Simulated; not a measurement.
## Molecular dynamics of BSiNH$_{6}$F$_{2}$ (part 1 of 3)

System: BSiNH$_{6}$F$_{2}$.
Method: RKS PBE0-D4/def2-SVP.

It belongs to a series of runs on one base structure; here: dynamics from the highest image of the converged band. Figures and captions count atoms from 1; the log counts them from 0 in places.

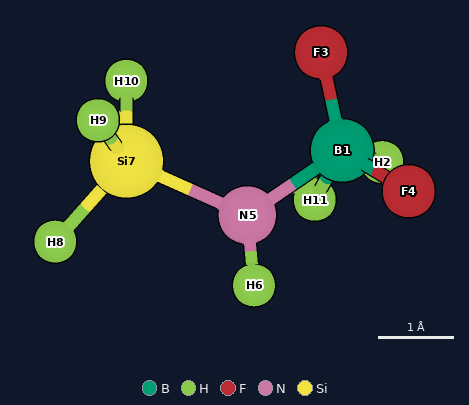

The input geometry (ball-and-stick view, seen on its broad side; atoms are numbered from 1 in the order of the input). Bond lengths as drawn: B–F 1.35 Å, B–H 1.42 to 1.44 Å, B–N 1.56 Å, H–N 1.02 Å, H–Si 1.49 Å and N–Si 1.77 Å.

The input:
```yaml
crystal:
  periodic: [false, false, false]
  atoms:
    - { symbol: B, position_ang: [-0.026437, -0.259132, 0.29076] }
    - { symbol: H, position_ang: [-1.212283, 0.089161, 0.991657] }
    - { symbol: F, position_ang: [0.950296, 0.532533, 0.788298] }
    - { symbol: F, position_ang: [-0.316578, -0.160011, -1.021428] }
    - { symbol: "N", position_ang: [0.049359, -1.721055, 0.831892] }
    - { symbol: H, position_ang: [-0.30053, -2.404082, 0.16159] }
    - { symbol: Si, position_ang: [1.350567, -2.235359, 1.922704] }
    - { symbol: H, position_ang: [1.052496, -3.638991, 2.329667] }
    - { symbol: H, position_ang: [2.685893, -2.190018, 1.26236] }
    - { symbol: H, position_ang: [1.330289, -1.337785, 3.108213] }
    - { symbol: H, position_ang: [-0.937573, -0.890261, 1.211291] }
basis:
  gaussian: { orbitals: def2-SVP }
hamiltonian:
  xc: pbe0
  dispersion: d4
md:
  timestep: 0.5
  n_steps: 193
  ensemble: nve
  temperature: 300.0
  initial_velocities: maxwell_boltzmann
  seed: 2521
```

Machine: 2 threads of Arm Neoverse V2, 24 GiB of memory available, shared host.

Run as:
```bash
dft run input.yaml --threads 2 --pin off --max-ram 3072MiB --backend cpu --events-out ev --progress --plain --runs-dir out
```

The program's output:
```
Engine: dft, aarch64-unknown-linux-gnu
Functional definition: PBE0
  parameter a = 0.25
  parameter kappa = 0.804
  parameter beta = 0.06672455060314922
  exchange = (1 - a)*pbe_x(kappa = kappa, mu = beta*pi^2/3) + a*exact_x
  correlation = pbe_c(beta = beta)
1104 factors; integrals over basis functions are off by at most 3.6e-4 eV
mean field evaluation 1: about -15553.5922 eV, gradient 5.1e1 eV
mean field evaluation 2: about -15549.0480 eV, gradient 6.9e1 eV
mean field evaluation 4: about -15558.2746 eV, gradient 3.1e0 eV
mean field evaluation 8: about -15558.3383 eV, gradient 6.7e-2 eV
mean field evaluation 16: about -15558.3383 eV, gradient 6.8e-5 eV
mean field -15558.33834459 eV, -571.7583883432 hartree, gradient 6.8e-5 eV, S^2 0.000000; 0 other end points of the search recorded, 0 dependent functions left out
the calculation of the forces begins
reference -15558.33837140 eV, -571.7583893284 hartree; 25, 25 occupied and 79, 79 virtual orbitals, 1104 factors
md step     0: t =     0.00 fs  T =   300.0 K  F+E_penalty+E_count = -15558.50947655 eV  E_kin = 0.349002 eV  conserved = -15558.16047456 eV  (25 SCF iters)
these checks for a lower state are left out or cut short: starts, cluster_reference, orbital_swaps, neighbouring_geometries, increment
1104 factors; integrals over basis functions are off by at most 3.5e-4 eV
mean field -15558.33145656 eV, -571.7581352126 hartree, gradient 9.1e-6 eV, S^2 0.000000; 0 other end points of the search recorded, 0 dependent functions left out
the calculation of the forces begins
reference -15558.33148343 eV, -571.7581362002 hartree; 25, 25 occupied and 79, 79 virtual orbitals, 1104 factors
md step     1: t =     0.50 fs  T =   295.1 K  F+E_penalty+E_count = -15558.50366521 eV  E_kin = 0.343294 eV  conserved = -15558.16037152 eV  (31 SCF iters, 3 dispersion substeps)
[... from here on the SCF iterations and repeated set-up lines of each step are left out, up to the last step ...]
md step     2: t =     1.00 fs  T =   281.0 K  F+E_penalty+E_count = -15558.48705964 eV  E_kin = 0.326878 eV  conserved = -15558.16018127 eV  (31 SCF iters, 3 dispersion substeps)
md step     3: t =     1.50 fs  T =   260.0 K  F+E_penalty+E_count = -15558.46240017 eV  E_kin = 0.302461 eV  conserved = -15558.15993967 eV  (31 SCF iters, 3 dispersion substeps)
md step     4: t =     2.00 fs  T =   235.2 K  F+E_penalty+E_count = -15558.43327890 eV  E_kin = 0.273594 eV  conserved = -15558.15968458 eV  (31 SCF iters, 3 dispersion substeps)
md step     5: t =     2.50 fs  T =   209.9 K  F+E_penalty+E_count = -15558.40361130 eV  E_kin = 0.244159 eV  conserved = -15558.15945248 eV  (32 SCF iters, 3 dispersion substeps)
md step     6: t =     3.00 fs  T =   187.2 K  F+E_penalty+E_count = -15558.37705782 eV  E_kin = 0.217786 eV  conserved = -15558.15927194 eV  (31 SCF iters, 3 dispersion substeps)
md step     7: t =     3.50 fs  T =   169.6 K  F+E_penalty+E_count = -15558.35651374 eV  E_kin = 0.197353 eV  conserved = -15558.15916106 eV  (24 SCF iters, 3 dispersion substeps)
md step     8: t =     4.00 fs  T =   158.7 K  F+E_penalty+E_count = -15558.34378174 eV  E_kin = 0.184656 eV  conserved = -15558.15912576 eV  (24 SCF iters, 3 dispersion substeps)
md step     9: t =     4.50 fs  T =   155.0 K  F+E_penalty+E_count = -15558.33946043 eV  E_kin = 0.180299 eV  conserved = -15558.15916128 eV  (24 SCF iters, 3 dispersion substeps)
md step    10: t =     5.00 fs  T =   158.0 K  F+E_penalty+E_count = -15558.34301506 eV  E_kin = 0.183760 eV  conserved = -15558.15925509 eV  (23 SCF iters, 3 dispersion substeps)
md step    11: t =     5.50 fs  T =   166.4 K  F+E_penalty+E_count = -15558.35297335 eV  E_kin = 0.193582 eV  conserved = -15558.15939125 eV  (23 SCF iters, 3 dispersion substeps)
md step    12: t =     6.00 fs  T =   178.5 K  F+E_penalty+E_count = -15558.36718373 eV  E_kin = 0.207631 eV  conserved = -15558.15955246 eV  (23 SCF iters, 3 dispersion substeps)
md step    13: t =     6.50 fs  T =   192.0 K  F+E_penalty+E_count = -15558.38309714 eV  E_kin = 0.223376 eV  conserved = -15558.15972093 eV  (31 SCF iters, 3 dispersion substeps)
md step    14: t =     7.00 fs  T =   204.7 K  F+E_penalty+E_count = -15558.39806405 eV  E_kin = 0.238188 eV  conserved = -15558.15987571 eV  (31 SCF iters, 3 dispersion substeps)
md step    15: t =     7.50 fs  T =   214.6 K  F+E_penalty+E_count = -15558.40967557 eV  E_kin = 0.249685 eV  conserved = -15558.15999095 eV  (31 SCF iters, 3 dispersion substeps)
md step    16: t =     8.00 fs  T =   220.2 K  F+E_penalty+E_count = -15558.41617960 eV  E_kin = 0.256141 eV  conserved = -15558.16003812 eV  (31 SCF iters, 3 dispersion substeps)
md step    17: t =     8.50 fs  T =   220.9 K  F+E_penalty+E_count = -15558.41695881 eV  E_kin = 0.256970 eV  conserved = -15558.15998919 eV  (26 SCF iters, 3 dispersion substeps)
md step    18: t =     9.00 fs  T =   217.6 K  F+E_penalty+E_count = -15558.41298777 eV  E_kin = 0.253159 eV  conserved = -15558.15982843 eV  (31 SCF iters, 3 dispersion substeps)
md step    19: t =     9.50 fs  T =   212.7 K  F+E_penalty+E_count = -15558.40706751 eV  E_kin = 0.247500 eV  conserved = -15558.15956723 eV  (31 SCF iters, 3 dispersion substeps)
md step    20: t =    10.00 fs  T =   210.0 K  F+E_penalty+E_count = -15558.40359251 eV  E_kin = 0.244343 eV  conserved = -15558.15924966 eV  (31 SCF iters, 3 dispersion substeps)
md step    21: t =    10.50 fs  T =   213.9 K  F+E_penalty+E_count = -15558.40777844 eV  E_kin = 0.248834 eV  conserved = -15558.15894421 eV  (30 SCF iters, 3 dispersion substeps)
md step    22: t =    11.00 fs  T =   228.5 K  F+E_penalty+E_count = -15558.42455104 eV  E_kin = 0.265824 eV  conserved = -15558.15872708 eV  (30 SCF iters, 3 dispersion substeps)
md step    23: t =    11.50 fs  T =   256.8 K  F+E_penalty+E_count = -15558.45741084 eV  E_kin = 0.298752 eV  conserved = -15558.15865854 eV  (30 SCF iters, 3 dispersion substeps)
md step    24: t =    12.00 fs  T =   299.8 K  F+E_penalty+E_count = -15558.50758051 eV  E_kin = 0.348814 eV  conserved = -15558.15876634 eV  (30 SCF iters, 3 dispersion substeps)
md step    25: t =    12.50 fs  T =   356.4 K  F+E_penalty+E_count = -15558.57364388 eV  E_kin = 0.414600 eV  conserved = -15558.15904432 eV  (30 SCF iters, 3 dispersion substeps)
md step    26: t =    13.00 fs  T =   423.1 K  F+E_penalty+E_count = -15558.65169122 eV  E_kin = 0.492224 eV  conserved = -15558.15946738 eV  (30 SCF iters, 3 dispersion substeps)
md step    27: t =    13.50 fs  T =   495.0 K  F+E_penalty+E_count = -15558.73579512 eV  E_kin = 0.575799 eV  conserved = -15558.15999650 eV  (30 SCF iters, 3 dispersion substeps)
md step    28: t =    14.00 fs  T =   565.8 K  F+E_penalty+E_count = -15558.81872530 eV  E_kin = 0.658164 eV  conserved = -15558.16056173 eV  (30 SCF iters, 3 dispersion substeps)
md step    29: t =    14.50 fs  T =   629.3 K  F+E_penalty+E_count = -15558.89314870 eV  E_kin = 0.732132 eV  conserved = -15558.16101692 eV  (30 SCF iters, 3 dispersion substeps)
md step    30: t =    15.00 fs  T =   681.4 K  F+E_penalty+E_count = -15558.95386332 eV  E_kin = 0.792738 eV  conserved = -15558.16112580 eV  (30 SCF iters, 3 dispersion substeps)
md step    31: t =    15.50 fs  T =   722.4 K  F+E_penalty+E_count = -15559.00107962 eV  E_kin = 0.840394 eV  conserved = -15558.16068611 eV  (30 SCF iters, 3 dispersion substeps)
md step    32: t =    16.00 fs  T =   759.1 K  F+E_penalty+E_count = -15559.04285608 eV  E_kin = 0.883055 eV  conserved = -15558.15980060 eV  (30 SCF iters, 3 dispersion substeps)
md step    33: t =    16.50 fs  T =   802.8 K  F+E_penalty+E_count = -15559.09298193 eV  E_kin = 0.933945 eV  conserved = -15558.15903682 eV  (30 SCF iters, 3 dispersion substeps)
md step    34: t =    17.00 fs  T =   862.7 K  F+E_penalty+E_count = -15559.16266920 eV  E_kin = 1.003607 eV  conserved = -15558.15906186 eV  (29 SCF iters, 3 dispersion substeps)
md step    35: t =    17.50 fs  T =   938.2 K  F+E_penalty+E_count = -15559.25143190 eV  E_kin = 1.091460 eV  conserved = -15558.15997220 eV  (26 SCF iters, 3 dispersion substeps)
md step    36: t =    18.00 fs  T =  1018.5 K  F+E_penalty+E_count = -15559.34607377 eV  E_kin = 1.184904 eV  conserved = -15558.16117009 eV  (29 SCF iters, 3 dispersion substeps)
md step    37: t =    18.50 fs  T =  1089.3 K  F+E_penalty+E_count = -15559.42922717 eV  E_kin = 1.267259 eV  conserved = -15558.16196796 eV  (28 SCF iters, 3 dispersion substeps)
md step    38: t =    19.00 fs  T =  1140.8 K  F+E_penalty+E_count = -15559.48925129 eV  E_kin = 1.327131 eV  conserved = -15558.16212063 eV  (29 SCF iters, 3 dispersion substeps)
md step    39: t =    19.50 fs  T =  1171.0 K  F+E_penalty+E_count = -15559.52403595 eV  E_kin = 1.362235 eV  conserved = -15558.16180076 eV  (29 SCF iters, 3 dispersion substeps)
md step    40: t =    20.00 fs  T =  1184.0 K  F+E_penalty+E_count = -15559.53871566 eV  E_kin = 1.377414 eV  conserved = -15558.16130120 eV  (29 SCF iters, 3 dispersion substeps)
md step    41: t =    20.50 fs  T =  1186.7 K  F+E_penalty+E_count = -15559.54134825 eV  E_kin = 1.380510 eV  conserved = -15558.16083802 eV  (30 SCF iters, 3 dispersion substeps)
md step    42: t =    21.00 fs  T =  1185.4 K  F+E_penalty+E_count = -15559.53954133 eV  E_kin = 1.379028 eV  conserved = -15558.16051371 eV  (30 SCF iters, 3 dispersion substeps)
md step    43: t =    21.50 fs  T =  1184.9 K  F+E_penalty+E_count = -15559.53874224 eV  E_kin = 1.378391 eV  conserved = -15558.16035148 eV  (30 SCF iters, 3 dispersion substeps)
md step    44: t =    22.00 fs  T =  1187.4 K  F+E_penalty+E_count = -15559.54173574 eV  E_kin = 1.381392 eV  conserved = -15558.16034333 eV  (29 SCF iters, 3 dispersion substeps)
md step    45: t =    22.50 fs  T =  1193.3 K  F+E_penalty+E_count = -15559.54870124 eV  E_kin = 1.388227 eV  conserved = -15558.16047464 eV  (29 SCF iters, 3 dispersion substeps)
md step    46: t =    23.00 fs  T =  1200.6 K  F+E_penalty+E_count = -15559.55744231 eV  E_kin = 1.396715 eV  conserved = -15558.16072735 eV  (30 SCF iters, 3 dispersion substeps)
md step    47: t =    23.50 fs  T =  1205.7 K  F+E_penalty+E_count = -15559.56369481 eV  E_kin = 1.402621 eV  conserved = -15558.16107370 eV  (30 SCF iters, 3 dispersion substeps)
md step    48: t =    24.00 fs  T =  1203.6 K  F+E_penalty+E_count = -15559.56165399 eV  E_kin = 1.400207 eV  conserved = -15558.16144719 eV  (30 SCF iters, 3 dispersion substeps)
md step    49: t =    24.50 fs  T =  1189.2 K  F+E_penalty+E_count = -15559.54512168 eV  E_kin = 1.383413 eV  conserved = -15558.16170861 eV  (30 SCF iters, 3 dispersion substeps)
md step    50: t =    25.00 fs  T =  1158.8 K  F+E_penalty+E_count = -15559.50974784 eV  E_kin = 1.348105 eV  conserved = -15558.16164264 eV  (30 SCF iters, 3 dispersion substeps)
md step    51: t =    25.50 fs  T =  1113.4 K  F+E_penalty+E_count = -15559.45632047 eV  E_kin = 1.295268 eV  conserved = -15558.16105288 eV  (30 SCF iters, 3 dispersion substeps)
md step    52: t =    26.00 fs  T =  1060.3 K  F+E_penalty+E_count = -15559.39351542 eV  E_kin = 1.233515 eV  conserved = -15558.16000026 eV  (30 SCF iters, 3 dispersion substeps)
md step    53: t =    26.50 fs  T =  1012.3 K  F+E_penalty+E_count = -15559.33668642 eV  E_kin = 1.177700 eV  conserved = -15558.15898689 eV  (25 SCF iters, 3 dispersion substeps)
md step    54: t =    27.00 fs  T =   981.4 K  F+E_penalty+E_count = -15559.30038407 eV  E_kin = 1.141669 eV  conserved = -15558.15871515 eV  (30 SCF iters, 3 dispersion substeps)
md step    55: t =    27.50 fs  T =   970.4 K  F+E_penalty+E_count = -15559.28833267 eV  E_kin = 1.128889 eV  conserved = -15558.15944394 eV  (30 SCF iters, 3 dispersion substeps)
md step    56: t =    28.00 fs  T =   970.5 K  F+E_penalty+E_count = -15559.28976002 eV  E_kin = 1.129079 eV  conserved = -15558.16068063 eV  (30 SCF iters, 3 dispersion substeps)
md step    57: t =    28.50 fs  T =   966.7 K  F+E_penalty+E_count = -15559.28629568 eV  E_kin = 1.124654 eV  conserved = -15558.16164137 eV  (29 SCF iters, 3 dispersion substeps)
md step    58: t =    29.00 fs  T =   946.8 K  F+E_penalty+E_count = -15559.26329696 eV  E_kin = 1.101416 eV  conserved = -15558.16188123 eV  (29 SCF iters, 3 dispersion substeps)
md step    59: t =    29.50 fs  T =   907.1 K  F+E_penalty+E_count = -15559.21673177 eV  E_kin = 1.055286 eV  conserved = -15558.16144539 eV  (29 SCF iters, 3 dispersion substeps)
md step    60: t =    30.00 fs  T =   853.0 K  F+E_penalty+E_count = -15559.15293835 eV  E_kin = 0.992294 eV  conserved = -15558.16064408 eV  (29 SCF iters, 3 dispersion substeps)
md step    61: t =    30.50 fs  T =   794.6 K  F+E_penalty+E_count = -15559.08417981 eV  E_kin = 0.924378 eV  conserved = -15558.15980161 eV  (29 SCF iters, 3 dispersion substeps)
md step    62: t =    31.00 fs  T =   743.1 K  F+E_penalty+E_count = -15559.02364086 eV  E_kin = 0.864494 eV  conserved = -15558.15914681 eV  (29 SCF iters, 3 dispersion substeps)
md step    63: t =    31.50 fs  T =   707.4 K  F+E_penalty+E_count = -15558.98173062 eV  E_kin = 0.822932 eV  conserved = -15558.15879887 eV  (29 SCF iters, 3 dispersion substeps)
md step    64: t =    32.00 fs  T =   692.2 K  F+E_penalty+E_count = -15558.96405440 eV  E_kin = 0.805261 eV  conserved = -15558.15879330 eV  (29 SCF iters, 3 dispersion substeps)
md step    65: t =    32.50 fs  T =   697.7 K  F+E_penalty+E_count = -15558.97073625 eV  E_kin = 0.811623 eV  conserved = -15558.15911308 eV  (29 SCF iters, 3 dispersion substeps)
md step    66: t =    33.00 fs  T =   719.4 K  F+E_penalty+E_count = -15558.99665823 eV  E_kin = 0.836954 eV  conserved = -15558.15970413 eV  (29 SCF iters, 3 dispersion substeps)
md step    67: t =    33.50 fs  T =   749.5 K  F+E_penalty+E_count = -15559.03238842 eV  E_kin = 0.871923 eV  conserved = -15558.16046493 eV  (29 SCF iters, 3 dispersion substeps)
md step    68: t =    34.00 fs  T =   777.7 K  F+E_penalty+E_count = -15559.06594430 eV  E_kin = 0.904733 eV  conserved = -15558.16121142 eV  (29 SCF iters, 3 dispersion substeps)
md step    69: t =    34.50 fs  T =   794.4 K  F+E_penalty+E_count = -15559.08583167 eV  E_kin = 0.924172 eV  conserved = -15558.16165947 eV  (29 SCF iters, 3 dispersion substeps)
md step    70: t =    35.00 fs  T =   794.2 K  F+E_penalty+E_count = -15559.08544075 eV  E_kin = 0.923929 eV  conserved = -15558.16151196 eV  (29 SCF iters, 3 dispersion substeps)
md step    71: t =    35.50 fs  T =   779.3 K  F+E_penalty+E_count = -15559.06729746 eV  E_kin = 0.906586 eV  conserved = -15558.16071124 eV  (26 SCF iters, 3 dispersion substeps)
md step    72: t =    36.00 fs  T =   759.7 K  F+E_penalty+E_count = -15559.04347156 eV  E_kin = 0.883779 eV  conserved = -15558.15969206 eV  (29 SCF iters, 3 dispersion substeps)
md step    73: t =    36.50 fs  T =   747.6 K  F+E_penalty+E_count = -15559.02888831 eV  E_kin = 0.869670 eV  conserved = -15558.15921795 eV  (29 SCF iters, 3 dispersion substeps)
md step    74: t =    37.00 fs  T =   748.4 K  F+E_penalty+E_count = -15559.03038503 eV  E_kin = 0.870687 eV  conserved = -15558.15969808 eV  (29 SCF iters, 3 dispersion substeps)
md step    75: t =    37.50 fs  T =   756.7 K  F+E_penalty+E_count = -15559.04103447 eV  E_kin = 0.880292 eV  conserved = -15558.16074213 eV  (29 SCF iters, 3 dispersion substeps)
md step    76: t =    38.00 fs  T =   760.0 K  F+E_penalty+E_count = -15559.04568160 eV  E_kin = 0.884113 eV  conserved = -15558.16156903 eV  (29 SCF iters, 3 dispersion substeps)
md step    77: t =    38.50 fs  T =   748.2 K  F+E_penalty+E_count = -15559.03211576 eV  E_kin = 0.870394 eV  conserved = -15558.16172143 eV  (29 SCF iters, 3 dispersion substeps)
md step    78: t =    39.00 fs  T =   719.3 K  F+E_penalty+E_count = -15558.99800444 eV  E_kin = 0.836738 eV  conserved = -15558.16126674 eV  (29 SCF iters, 3 dispersion substeps)
md step    79: t =    39.50 fs  T =   678.8 K  F+E_penalty+E_count = -15558.95026367 eV  E_kin = 0.789718 eV  conserved = -15558.16054554 eV  (29 SCF iters, 3 dispersion substeps)
md step    80: t =    40.00 fs  T =   636.3 K  F+E_penalty+E_count = -15558.90014404 eV  E_kin = 0.740260 eV  conserved = -15558.15988371 eV  (29 SCF iters, 3 dispersion substeps)
md step    81: t =    40.50 fs  T =   600.6 K  F+E_penalty+E_count = -15558.85822566 eV  E_kin = 0.698755 eV  conserved = -15558.15947113 eV  (30 SCF iters, 3 dispersion substeps)
md step    82: t =    41.00 fs  T =   577.6 K  F+E_penalty+E_count = -15558.83131911 eV  E_kin = 0.671952 eV  conserved = -15558.15936734 eV  (30 SCF iters, 3 dispersion substeps)
md step    83: t =    41.50 fs  T =   568.9 K  F+E_penalty+E_count = -15558.82135656 eV  E_kin = 0.661803 eV  conserved = -15558.15955350 eV  (30 SCF iters, 3 dispersion substeps)
```
